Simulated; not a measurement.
## Be$_{18}$HF: geometry relaxation (part 2 of 2)

Be$_{18}$HF (slab, 20 atoms in the cell); DFT PBE-D3(BJ), scalar-relativistic, plane waves, PAW, no spin polarisation; cutoff 420 eV, 5×4×1 k-mesh, Gaussian smearing of 0.15 eV. The input holds or restrains some coordinates. It belongs to a series of runs on one base structure; here: end point B relaxed.

Geometry of the input (Å; fractional positions):
```
4.5800  0.0000  0.0000
3.4350  5.9496  0.0000
0.0000  0.0000  15.5884
Be 0.0000  0.0000  0.0642
Be 0.5000  0.0000  0.0642
Be 0.0000  0.3333  0.0642
Be 0.5000  0.3333  0.0642
Be 0.0000  0.6667  0.0642
Be 0.5000  0.6667  0.0642
Be -0.1667  0.2222  0.1792
Be 0.3333  0.2222  0.1792
Be -0.1667  0.5556  0.1792
Be 0.3333  0.5556  0.1792
Be -0.1667  0.8889  0.1792
Be 0.3333  0.8889  0.1792
Be 0.0000  0.0000  0.2943
Be 0.5000  0.0000  0.2943
Be 0.0000  0.3333  0.2943
Be 0.5000  0.3333  0.2943
Be 0.0000  0.6667  0.2943
Be 0.5000  0.6667  0.2943
F  0.2500  0.1667  0.3630
H  0.3333  0.5556  0.2745
```

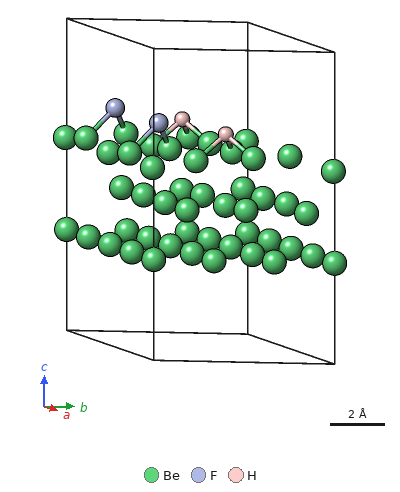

The geometry at step 9 of the log (ball-and-stick view of the 2 × 1 repeat of the cell, with the vacuum cut short, seen slightly off an axis).

### The program's output, continued
```
--- Forces (eV/Å), atoms counted from 1 ---
  atom   1  Be     0.01825197    -0.02757712     0.11973928
  atom   2  Be    -0.02766524    -0.10289011    -0.00992566
  atom   3  Be    -0.00809750     0.09779075     0.10508589
  atom   4  Be     0.00316643     0.07696127    -0.08644069
  atom   5  Be    -0.02720295    -0.06347136     0.03970232
  atom   6  Be     0.03933557     0.01959299    -0.16656085
  atom   7  Be    -0.00054652     0.00179301    -0.00386695
  atom   8  Be     0.00045675    -0.00098976    -0.00457438
  atom   9  Be    -0.00301682     0.00068982     0.00148755
  atom  10  Be    -0.00059049    -0.00080749     0.01124144
  atom  11  Be     0.00340223     0.00386889     0.00462398
  atom  12  Be     0.00417343    -0.00255528    -0.00286920
  atom  13  Be    -0.01569476    -0.00681922     0.00394959
  atom  14  Be     0.00169682    -0.00370883    -0.00447082
  atom  15  Be     0.00343579    -0.00315118    -0.00426571
  atom  16  Be     0.00543019     0.00617202    -0.00442035
  atom  17  Be    -0.00224273     0.00227647    -0.00125029
  atom  18  Be     0.01052522     0.00941589    -0.00802750
  atom  19  F      0.00292915     0.00445971     0.00582711
  atom  20  H     -0.00775677    -0.01104693     0.00521309
  max |Σ_I F_I| component: 1.98e-4 eV/Å
--- Relaxed structure (17 steps of the walk, 15 accepted, 0 SCFs on fresh bases) ---
  F+E_penalty+E_count = -2493.55044926 eV   max|allowed force component| = 1.569e-2 eV/Å
  atoms:
    - { symbol: Be, position: [0.0, 0.0, 0.06415014] }
    - { symbol: Be, position: [0.5, 0.0, 0.06415014] }
    - { symbol: Be, position: [2.000000001722846e-8, 0.33333331000000005, 0.06415014] }
    - { symbol: Be, position: [0.5000000200000001, 0.33333331000000005, 0.06415014] }
    - { symbol: Be, position: [4.000000003445692e-8, 0.6666666100000002, 0.06415014] }
    - { symbol: Be, position: [0.50000004, 0.6666666100000002, 0.06415014] }
    - { symbol: Be, position: [-0.1667100500927418, 0.22292562529190227, 0.18169068130000274] }
    - { symbol: Be, position: [0.33292714712919813, 0.22283716131164039, 0.17762324459513998] }
    - { symbol: Be, position: [-0.15926854261772266, 0.5510641689965586, 0.1826751557966387] }
    - { symbol: Be, position: [0.32953718755235056, 0.5543683078841173, 0.1781226817834918] }
    - { symbol: Be, position: [-0.1679881625798717, 0.8907100524623383, 0.17949092944366288] }
    - { symbol: Be, position: [0.3295225208742395, 0.8931225478670948, 0.1805381519026637] }
    - { symbol: Be, position: [0.004996826054711029, -0.006053127304168615, 0.2874335034066639] }
    - { symbol: Be, position: [0.513267523925956, -0.017634725327448225, 0.2988949972998076] }
    - { symbol: Be, position: [-0.011116714226712288, 0.3346054958496739, 0.296334353545594] }
    - { symbol: Be, position: [0.5134413842475436, 0.34090278055274104, 0.2991135999706308] }
    - { symbol: Be, position: [-0.010055766552124368, 0.6812133085843474, 0.29388740434780686] }
    - { symbol: Be, position: [0.5014896862210683, 0.6716672773753819, 0.298817906989272] }
    - { symbol: F, position: [0.33381041666530453, 0.22289109190511364, 0.3613790503985177] }
    - { symbol: H, position: [0.3173840900419385, 0.5781685386696948, 0.34970373582676595] }
```

### Trajectory as extended XYZ (Å, eV, eV/Å), 11 of the 17 frames kept, from step=1 to step=17
```
20
Lattice="4.5800 0.0000 0.0000 3.4350 5.9496 0.0000 0.0000 0.0000 15.5884" Properties=species:S:1:pos:R:3:forces:R:3 step=1 energy=-2491.71159
Be    0.0000    0.0000    1.0000    0.0321   0.0157   0.0441
Be    2.2900    0.0000    1.0000   -0.0473  -0.1137   0.0659
Be    1.1450    1.9832    1.0000    0.0282   0.1285   0.0265
Be    3.4350    1.9832    1.0000   -0.0013   0.0839  -0.0583
Be    2.2900    3.9664    1.0000   -0.0257  -0.1513  -0.1423
Be    4.5800    3.9664    1.0000    0.0259   0.0748  -0.1789
Be    0.0000    1.3221    2.7942    0.0822  -0.2048   0.2379
Be    2.2900    1.3221    2.7942    0.0444  -0.0375  -0.1544
Be    1.1450    3.3053    2.7942    0.0160  -0.0646  -0.0375
Be    3.4350    3.3053    2.7942   -0.0249  -0.0013  -1.2448
Be    2.2900    5.2885    2.7942   -0.0604  -0.0460  -0.1479
Be    4.5800    5.2885    2.7942   -0.0687   0.3501   0.3661
Be    0.0000    0.0000    4.5884   -0.5739  -0.4549  -0.5434
Be    2.2900    0.0000    4.5884    0.3021  -0.9988  -0.1874
Be    1.1450    1.9832    4.5884   -0.7952   0.6352  -0.2122
Be    3.4350    1.9832    4.5884    0.9003  -0.8085  -0.5212
Be    2.2900    3.9664    4.5884   -1.1864   1.0327   0.1756
Be    4.5800    3.9664    4.5884    1.1793   0.5941   0.2181
F     1.7175    0.9916    5.6584    0.1494  -0.0479   1.9140
H     3.4350    3.3053    4.2784    0.0241   0.0143   0.3801
20
Lattice="4.5800 0.0000 0.0000 3.4350 5.9496 0.0000 0.0000 0.0000 15.5884" Properties=species:S:1:pos:R:3:forces:R:3 step=3 energy=-2492.45922
Be    0.0000    0.0000    1.0000    0.0715  -0.0271   0.0166
Be    2.2900    0.0000    1.0000   -0.1867  -0.0923   0.1922
Be    1.1450    1.9832    1.0000    0.1134   0.0762   0.1665
Be    3.4350    1.9832    1.0000   -0.0053   0.0195  -0.1272
Be    2.2900    3.9664    1.0000   -0.1115  -0.1889  -0.1449
Be    4.5800    3.9664    1.0000    0.1236   0.1685  -0.1631
Be    0.0539    1.2889    2.8019    0.0525   0.0499  -0.1345
Be    2.3012    1.2970    2.8290    0.0108   0.0399  -0.0600
Be    1.1415    3.2664    2.8113   -0.0075   0.0237   0.0467
Be    3.4226    3.3216    2.7444   -0.0707   0.0036  -0.1138
Be    2.2378    5.2828    2.7639    0.0521  -0.0949  -0.0157
Be    4.5833    5.3352    2.8543    0.0357  -0.1210  -0.0783
Be   -0.0961   -0.0547    4.4832    0.0487   0.0401   0.0829
Be    2.2536   -0.0228    4.7972   -0.0486   0.0783   0.1096
Be    1.1132    1.9718    4.7654    0.0404  -0.1378   0.0313
Be    3.5662    1.9245    4.4485   -0.0712   0.1944   0.0364
Be    2.1638    4.0670    4.6116    0.1136   0.0389  -0.1866
Be    4.6708    4.0107    4.6394   -0.1561  -0.0633  -0.1266
F     1.8004    1.0589    5.9426    0.0764   0.1743  -0.2637
H     3.4149    3.3567    4.4158   -0.0811  -0.1818   0.7317
20
Lattice="4.5800 0.0000 0.0000 3.4350 5.9496 0.0000 0.0000 0.0000 15.5884" Properties=species:S:1:pos:R:3:forces:R:3 step=4 energy=-2492.62075
Be    0.0000    0.0000    1.0000    0.0696  -0.0500   0.0182
Be    2.2900    0.0000    1.0000   -0.1976  -0.0926   0.1768
Be    1.1450    1.9832    1.0000    0.1430   0.0880   0.1597
Be    3.4350    1.9832    1.0000   -0.0083   0.0468  -0.1353
Be    2.2900    3.9664    1.0000   -0.1114  -0.2056  -0.1387
Be    4.5800    3.9664    1.0000    0.0970   0.1518  -0.1654
Be    0.0642    1.2892    2.7929    0.0080   0.0725  -0.0873
Be    2.3058    1.2973    2.8236    0.0128   0.0651  -0.0168
Be    1.1352    3.2651    2.8146   -0.0049   0.0152   0.0874
Be    3.4101    3.3239    2.7582   -0.0505   0.0069  -0.1436
Be    2.2396    5.2761    2.7561    0.0781  -0.0535   0.0057
Be    4.5877    5.3318    2.8545   -0.0182  -0.1293  -0.0634
Be   -0.1009   -0.0557    4.4739    0.0929   0.0897   0.0772
Be    2.2482   -0.0162    4.8234   -0.0633   0.1221   0.0988
Be    1.1062    1.9753    4.7674    0.1243  -0.1581   0.0082
Be    3.5786    1.9144    4.4400   -0.1354   0.2372   0.0562
Be    2.1388    4.0975    4.5985    0.3149  -0.1465  -0.2007
Be    4.6701    4.0198    4.6388   -0.3581  -0.1204  -0.1784
F     1.8412    1.1085    5.9560    0.0578   0.1741  -0.4303
H     3.3918    3.3359    4.6085   -0.0509  -0.1133   0.8724
20
Lattice="4.5800 0.0000 0.0000 3.4350 5.9496 0.0000 0.0000 0.0000 15.5884" Properties=species:S:1:pos:R:3:forces:R:3 step=6 energy=-2493.06899
Be    0.0000    0.0000    1.0000    0.0608  -0.0754   0.0289
Be    2.2900    0.0000    1.0000   -0.2043  -0.0830   0.1215
Be    1.1450    1.9832    1.0000    0.1527   0.0881   0.1565
Be    3.4350    1.9832    1.0000   -0.0170   0.0303  -0.1497
Be    2.2900    3.9664    1.0000   -0.1348  -0.1734  -0.1805
Be    4.5800    3.9664    1.0000    0.1010   0.1575  -0.2109
Be    0.0640    1.2992    2.7895   -0.0224   0.0515  -0.0446
Be    2.3093    1.3052    2.8214    0.0187   0.0577  -0.0239
Be    1.1314    3.2623    2.8225   -0.0010  -0.0128   0.0759
Be    3.4025    3.3267    2.7311   -0.0167  -0.0274  -0.0382
Be    2.2462    5.2719    2.7527    0.0601  -0.0264   0.0205
Be    4.5811    5.3267    2.8534   -0.0360  -0.0778  -0.0467
Be   -0.1021   -0.0455    4.4685    0.0813   0.0771   0.0269
Be    2.2467   -0.0264    4.8337   -0.0360   0.0647  -0.0020
Be    1.1087    1.9717    4.7486    0.1280  -0.1176  -0.0631
Be    3.5772    1.9475    4.4375   -0.1842   0.4737   0.0810
Be    2.1590    4.0871    4.5746    0.4524  -0.2808  -0.1197
Be    4.6412    4.0126    4.6168   -0.4406  -0.1609  -0.1251
F     1.8838    1.1473    5.9322    0.0219   0.1020  -0.3672
H     3.3814    3.3104    5.0046    0.0161  -0.0671   0.8603
20
Lattice="4.5800 0.0000 0.0000 3.4350 5.9496 0.0000 0.0000 0.0000 15.5884" Properties=species:S:1:pos:R:3:forces:R:3 step=7 energy=-2493.29805
Be    0.0000    0.0000    1.0000    0.0553  -0.0805   0.0394
Be    2.2900    0.0000    1.0000   -0.1971  -0.0873   0.0950
Be    1.1450    1.9832    1.0000    0.1342   0.0875   0.1492
Be    3.4350    1.9832    1.0000   -0.0144   0.0261  -0.1412
Be    2.2900    3.9664    1.0000   -0.1398  -0.1552  -0.1944
Be    4.5800    3.9664    1.0000    0.1040   0.1592  -0.2348
Be    0.0551    1.3080    2.7910   -0.0434   0.0188   0.0145
Be    2.3115    1.3131    2.8175    0.0080   0.0110  -0.0221
Be    1.1314    3.2598    2.8306    0.0104  -0.0101   0.0192
Be    3.4029    3.3252    2.7159   -0.0113  -0.0283   0.0695
Be    2.2525    5.2690    2.7561    0.0041   0.0021   0.0261
Be    4.5735    5.3224    2.8502   -0.0096   0.0192  -0.0212
Be   -0.0982   -0.0325    4.4696   -0.0012   0.0338  -0.0245
Be    2.2492   -0.0390    4.8183   -0.0022  -0.0678  -0.1042
Be    1.1141    1.9664    4.7225   -0.0074  -0.0588  -0.1012
Be    3.5579    2.0083    4.4468   -0.0372   0.2871   0.0430
Be    2.2081    4.0511    4.5632    0.2499  -0.1307  -0.0223
Be    4.6022    3.9988    4.6008   -0.1796  -0.0694  -0.0122
F     1.8934    1.1516    5.8931    0.0523   0.0490  -0.1527
H     3.3913    3.3058    5.1994    0.0249  -0.0055   0.5735
20
Lattice="4.5800 0.0000 0.0000 3.4350 5.9496 0.0000 0.0000 0.0000 15.5884" Properties=species:S:1:pos:R:3:forces:R:3 step=9 energy=-2493.43063
Be    0.0000    0.0000    1.0000    0.0300  -0.0568   0.1016
Be    2.2900    0.0000    1.0000   -0.1300  -0.0957   0.0630
Be    1.1450    1.9832    1.0000    0.0993   0.0764   0.1539
Be    3.4350    1.9832    1.0000    0.0027   0.0859  -0.0699
Be    2.2900    3.9664    1.0000   -0.0784  -0.1391  -0.0848
Be    4.5800    3.9664    1.0000    0.0682   0.1167  -0.1746
Be    0.0354    1.3247    2.8126   -0.0148  -0.0248  -0.0109
Be    2.3222    1.3185    2.8089   -0.0174   0.0071  -0.0679
Be    1.1451    3.2650    2.8467    0.0196   0.0007   0.0200
Be    3.4058    3.3219    2.7471   -0.0024   0.0010   0.0183
Be    2.2590    5.2718    2.7731    0.0257   0.0247   0.0488
Be    4.5760    5.3360    2.8461   -0.0048  -0.0098  -0.0361
Be   -0.0713   -0.0237    4.4692   -0.0165  -0.0439  -0.0226
Be    2.2708   -0.0856    4.7406    0.0068   0.0261   0.0326
Be    1.1263    1.9549    4.6685   -0.0192  -0.0081   0.0453
Be    3.5668    2.0842    4.5111   -0.0867  -0.0921   0.1129
Be    2.2850    4.0284    4.5916    0.0040   0.0016  -0.0186
Be    4.5913    3.9932    4.6312   -0.0365   0.0032   0.0546
F     2.0246    1.1791    5.7918    0.0919   0.0674  -0.1453
H     3.4273    3.3327    5.4336    0.0584   0.0592  -0.0195
20
Lattice="4.5800 0.0000 0.0000 3.4350 5.9496 0.0000 0.0000 0.0000 15.5884" Properties=species:S:1:pos:R:3:forces:R:3 step=11 energy=-2493.52475
Be    0.0000    0.0000    1.0000    0.0181  -0.0294   0.1172
Be    2.2900    0.0000    1.0000   -0.0378  -0.1055  -0.0044
Be    1.1450    1.9832    1.0000    0.0121   0.0974   0.1180
Be    3.4350    1.9832    1.0000    0.0263   0.0973  -0.0967
Be    2.2900    3.9664    1.0000   -0.0373  -0.0813   0.0254
Be    4.5800    3.9664    1.0000    0.0390   0.0417  -0.1549
Be    0.0126    1.3258    2.8294   -0.0011  -0.0036  -0.0042
Be    2.3031    1.3252    2.7697   -0.0194   0.0058   0.0054
Be    1.1587    3.2757    2.8513    0.0073  -0.0091  -0.0043
Be    3.4098    3.3085    2.7754    0.0152  -0.0070  -0.0464
Be    2.2827    5.2954    2.7929    0.0128  -0.0037   0.0014
Be    4.5828    5.3273    2.8213   -0.0211  -0.0377  -0.0042
Be   -0.0162   -0.0379    4.4771   -0.0173  -0.0057  -0.0107
Be    2.2918   -0.1053    4.6807   -0.0146  -0.0380  -0.0441
Be    1.1093    1.9757    4.6317   -0.0688   0.0492  -0.0665
Be    3.5419    2.0526    4.6093   -0.1466  -0.1391   0.1401
Be    2.2984    4.0472    4.5845   -0.0194  -0.0141   0.0080
Be    4.6029    3.9965    4.6523    0.0156   0.0115   0.0088
F     2.2205    1.2803    5.6475    0.2540   0.1535   0.0103
H     3.4490    3.4010    5.4498   -0.0171   0.0176   0.0010
20
Lattice="4.5800 0.0000 0.0000 3.4350 5.9496 0.0000 0.0000 0.0000 15.5884" Properties=species:S:1:pos:R:3:forces:R:3 step=12 energy=-2493.48403 accepted=F
Be    0.0000    0.0000    1.0000    0.0171  -0.0203   0.1153
Be    2.2900    0.0000    1.0000   -0.0091  -0.1194  -0.0532
Be    1.1450    1.9832    1.0000   -0.0596   0.1080   0.0660
Be    3.4350    1.9832    1.0000    0.0177   0.0704  -0.0983
Be    2.2900    3.9664    1.0000   -0.0230  -0.0429   0.0710
Be    4.5800    3.9664    1.0000    0.0415  -0.0078  -0.1687
Be   -0.0090    1.3240    2.8405    0.0269  -0.0022  -0.0207
Be    2.2798    1.3279    2.7479    0.0067  -0.0290   0.0967
Be    1.1666    3.2801    2.8473   -0.0100   0.0179  -0.0188
Be    3.4152    3.2911    2.7830   -0.0002   0.0146  -0.0145
Be    2.2969    5.3059    2.8037   -0.0196  -0.0378  -0.0661
Be    4.5767    5.3058    2.8037    0.0160   0.0023   0.0286
Be    0.0089   -0.0534    4.4804    0.1546   0.1129   0.0376
Be    2.3036   -0.1216    4.6358   -0.0984   0.0789  -0.0031
Be    1.0876    2.0073    4.6010    0.0572  -0.0807  -0.0064
Be    3.5098    2.0080    4.6949    0.6360   0.3534  -0.4865
Be    2.2930    4.0499    4.5808    0.0273   0.0116   0.0028
Be    4.6074    3.9953    4.6683    0.0015  -0.0292  -0.0372
F     2.3796    1.3728    5.5831   -0.7737  -0.4871   0.5514
H     3.4448    3.4386    5.4493   -0.0090   0.0867   0.0030
20
Lattice="4.5800 0.0000 0.0000 3.4350 5.9496 0.0000 0.0000 0.0000 15.5884" Properties=species:S:1:pos:R:3:forces:R:3 step=14 energy=-2493.53343 accepted=F
Be    0.0000    0.0000    1.0000    0.0090  -0.0373   0.1166
Be    2.2900    0.0000    1.0000   -0.0253  -0.1123  -0.0075
Be    1.1450    1.9832    1.0000    0.0019   0.1012   0.0918
Be    3.4350    1.9832    1.0000    0.0037   0.1066  -0.0879
Be    2.2900    3.9664    1.0000   -0.0108  -0.0649   0.0529
Be    4.5800    3.9664    1.0000    0.0191   0.0238  -0.1587
Be    0.0047    1.3258    2.8204    0.0162  -0.0092   0.1063
Be    2.2956    1.3288    2.7673   -0.0026  -0.0192  -0.0540
Be    1.1609    3.2811    2.8431    0.0078  -0.0129   0.0387
Be    3.4117    3.2999    2.7890    0.0012   0.0115  -0.1385
Be    2.2896    5.3008    2.8030   -0.0145  -0.0343  -0.0972
Be    4.5715    5.3205    2.8147    0.0228  -0.0394   0.0086
Be   -0.0236   -0.0459    4.4835    0.2849   0.0941  -0.0440
Be    2.2941   -0.0948    4.6393   -0.0628  -0.1586   0.0417
Be    1.1337    1.9771    4.6165   -0.3036   0.0750  -0.0566
Be    3.5218    2.0278    4.6352    0.1943   0.0347   0.0763
Be    2.2958    4.0489    4.5815   -0.0384   0.0149   0.0082
Be    4.6056    3.9966    4.6595    0.0247  -0.0134  -0.0288
F     2.3256    1.3121    5.6232   -0.1307   0.0548   0.1194
H     3.4400    3.4367    5.4482    0.0026  -0.0152   0.0146
20
Lattice="4.5800 0.0000 0.0000 3.4350 5.9496 0.0000 0.0000 0.0000 15.5884" Properties=species:S:1:pos:R:3:forces:R:3 step=15 energy=-2493.54837
Be    0.0000    0.0000    1.0000    0.0154  -0.0309   0.1209
Be    2.2900    0.0000    1.0000   -0.0235  -0.1071  -0.0143
Be    1.1450    1.9832    1.0000   -0.0084   0.1004   0.1006
Be    3.4350    1.9832    1.0000    0.0037   0.0834  -0.0872
Be    2.2900    3.9664    1.0000   -0.0235  -0.0641   0.0406
Be    4.5800    3.9664    1.0000    0.0409   0.0178  -0.1675
Be    0.0014    1.3257    2.8310   -0.0025   0.0032  -0.0023
Be    2.2909    1.3255    2.7665   -0.0056   0.0017   0.0090
Be    1.1660    3.2785    2.8480   -0.0052  -0.0008  -0.0051
Be    3.4147    3.2988    2.7782   -0.0022  -0.0023  -0.0087
Be    2.2908    5.2982    2.7989   -0.0056  -0.0011  -0.0019
Be    4.5776    5.3155    2.8129   -0.0042  -0.0019   0.0074
Be   -0.0008   -0.0371    4.4801    0.0052   0.0027  -0.0007
Be    2.2914   -0.1063    4.6585   -0.0090   0.0043  -0.0104
Be    1.0932    1.9894    4.6173    0.0047   0.0062  -0.0026
Be    3.5157    2.0289    4.6598    0.0230   0.0124   0.0040
Be    2.2958    4.0511    4.5855   -0.0543   0.0339  -0.0500
Be    4.6079    3.9982    4.6534   -0.0830  -0.0318   0.0516
F     2.2888    1.3254    5.6291    0.0126  -0.0061   0.0242
H     3.4170    3.4471    5.4526    0.1216  -0.0197  -0.0077
20
Lattice="4.5800 0.0000 0.0000 3.4350 5.9496 0.0000 0.0000 0.0000 15.5884" Properties=species:S:1:pos:R:3:forces:R:3 step=17 energy=-2493.55045
Be    0.0000    0.0000    1.0000    0.0183  -0.0276   0.1197
Be    2.2900    0.0000    1.0000   -0.0277  -0.1029  -0.0099
Be    1.1450    1.9832    1.0000   -0.0081   0.0978   0.1051
Be    3.4350    1.9832    1.0000    0.0032   0.0770  -0.0864
Be    2.2900    3.9664    1.0000   -0.0272  -0.0635   0.0397
Be    4.5800    3.9664    1.0000    0.0393   0.0196  -0.1666
Be    0.0022    1.3263    2.8323   -0.0005   0.0018  -0.0039
Be    2.2903    1.3258    2.7689    0.0005  -0.0010  -0.0046
Be    1.1635    3.2786    2.8476   -0.0030   0.0007   0.0015
Be    3.4135    3.2983    2.7767   -0.0006  -0.0008   0.0112
Be    2.2902    5.2994    2.7980    0.0034   0.0039   0.0046
Be    4.5771    5.3137    2.8143    0.0042  -0.0026  -0.0029
Be    0.0021   -0.0360    4.4806   -0.0157  -0.0068   0.0040
Be    2.2902   -0.1049    4.6593    0.0017  -0.0037  -0.0045
Be    1.0985    1.9908    4.6194    0.0034  -0.0032  -0.0043
Be    3.5226    2.0282    4.6627    0.0054   0.0062  -0.0044
Be    2.2939    4.0529    4.5812   -0.0022   0.0023  -0.0013
Be    4.6040    3.9961    4.6581    0.0105   0.0094  -0.0080
F     2.2945    1.3261    5.6333    0.0029   0.0045   0.0058
H     3.4396    3.4399    5.4513   -0.0078  -0.0110   0.0052
```

### Results in brief

```json
{"quantity": "outcome", "value": "converged under the restraints of the input"}
{"quantity": "electrons treated", "value": "44"}
{"quantity": "free energy", "value": "−2493.5504 eV"}
{"quantity": "Fermi energy", "value": "−0.285 eV"}
{"quantity": "final volume", "value": "424.77 Å³"}
{"quantity": "largest force (length of the vector) at the end, held atoms and coordinates included", "value": "0.172 eV/Å"}
{"quantity": "hardware", "value": "1 thread of Arm Neoverse V1, 24 GiB of memory available, shared host"}
{"quantity": "wall time", "value": "3.4 min"}
{"quantity": "peak memory", "value": "0.55 GiB"}
```
